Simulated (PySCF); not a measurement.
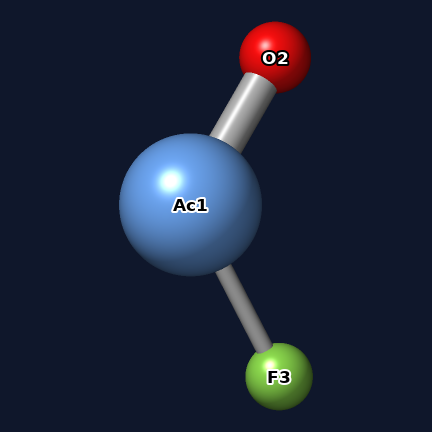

The thickness of each stick grows with its Mayer bond order. Charge 0, singlet. Computed geometry: PBE0/RSC97/def2-SVP with core potentials optimisation. Method: PBE0/RSC97/def2-SVP, core potentials on Ac (PySCF 2.14.0).

List the Mayer bond orders of Ac1–O2, Ac1–F3.

```csv
bond,Mayer order,length (Å)
Ac1–O2,2.33,1.965
Ac1–F3,0.99,2.200
```

The search tried a few shapes and spins; others may lie lower.

The PySCF run behind this (3 atoms in its input) took 2.4 min (wall time) on 2 threads (processor not recorded).
